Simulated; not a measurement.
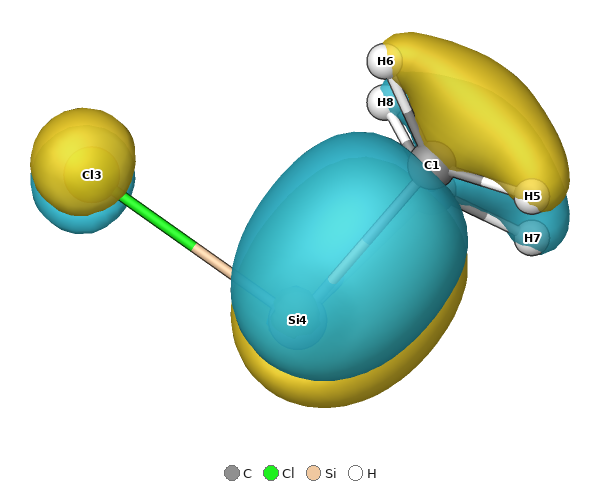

C2H4ClSi (charge −1). The HOMO−1 at ±0.15 Å⁻³ᐟ² (yellow and cyan are the two phases), seen from one side.

Geometry: PBE0-D3(BJ)/def2-SVPD.

Computed with isolated molecule in a Gaussian basis; Kohn-Sham density functional theory, functional PBE0.

```yaml
atoms:
  - { symbol: C, position_ang: [-1.0537, -1.0363, 0.9999] }
  - { symbol: C, position_ang: [-0.6645, -1.5183, -0.3822] }
  - { symbol: Cl, position_ang: [1.4656, 0.7493, 0.2567] }
  - { symbol: Si, position_ang: [-0.7479, 0.4167, -0.2506] }
  - { symbol: H, position_ang: [-2.0823, -1.2320, 1.3288] }
  - { symbol: H, position_ang: [-0.3241, -1.1908, 1.8018] }
  - { symbol: H, position_ang: [-1.4350, -2.0336, -0.9698] }
  - { symbol: H, position_ang: [0.3196, -1.9878, -0.4840] }
```

Where does this orbital lie, and at what energy?

Answer. Its weight (Hirshfeld) is mainly on Si4 (about 35 %), C1 (about 25 %), C2 (about 25 %) and Cl3 (about 10 %). Its energy is −1.17 eV.

The run behind this (8 atoms in its input) needed 5.4 s of wall time on 2 threads of Arm Neoverse V2. Command: `dft run input.yaml --threads 2 --pin off --max-ram 4350MiB --events-out events.jsonl --progress --plain --runs-dir runs`. The host was shared, so the time is rough. The program was a development build.
